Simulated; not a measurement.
| atom | x (Å) | y (Å) | z (Å) |
| --- | --- | --- | --- |
| C | -1.5472 | -1.1910 | 0.4965 |
| B | -1.9650 | -2.6221 | 0.5160 |
| I | -0.5462 | -1.4127 | -4.0874 |
| Mg | -1.1537 | -1.5206 | -1.6065 |
| H | -1.1424 | -3.5074 | 0.6716 |
| H | -3.1023 | -2.9413 | 0.2170 |
| H | -0.5607 | -0.8721 | 0.8687 |
| H | -2.2854 | -0.3739 | 0.4682 |

Geometry: PBE0-D3(BJ)/def2-SVP; core potentials replace the inner electrons of I.

All numbers below come from isolated molecule in a Gaussian basis; Kohn-Sham density functional theory, functional PBE0.

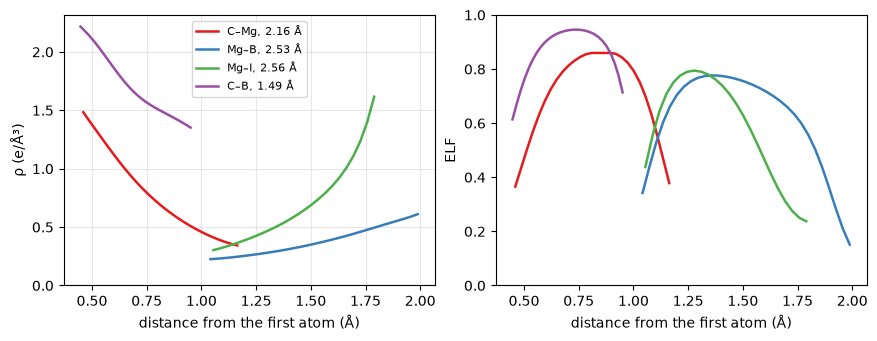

CH4BIMg. Electron density and ELF along straight lines between neighbouring atoms. The curves leave out the atomic cores.

Question: What can be read from the curves?

Answer: C–Mg (2.16 Å): ρ is about 0.39 e/Å³ halfway; the ELF peaks at about 0.85 in the valence shell of C, 0.8 Å from its nucleus, and is about 0.65 at the midpoint.
Mg–B (2.53 Å): ρ at the midpoint is about 0.27 e/Å³; the ELF peaks at about 0.80 in the valence shell of B, 1.2 Å from its nucleus, and is about 0.75 at the midpoint.
Mg–I (2.56 Å): the density is about 0.45 e/Å³ at the midpoint; the ELF peaks at about 0.80 in the valence shell of I, 1.3 Å from its nucleus, and falls to about 0.05 next to Mg (a closed-shell, largely ionic contact).
C–B (1.49 Å): ρ is about 1.6 e/Å³ halfway; the ELF peaks at about 0.95 between the atoms (localised, covalent bonding).

Run time: the run behind this (8 atoms in its input) took 29 s on one thread of AMD EPYC (Zen 3). Launch command: `dft run input.yaml --threads 1 --pin off --max-ram 2610MiB --events-out events.jsonl --progress --plain --runs-dir runs`. The host was shared with other jobs. The program was a development build.
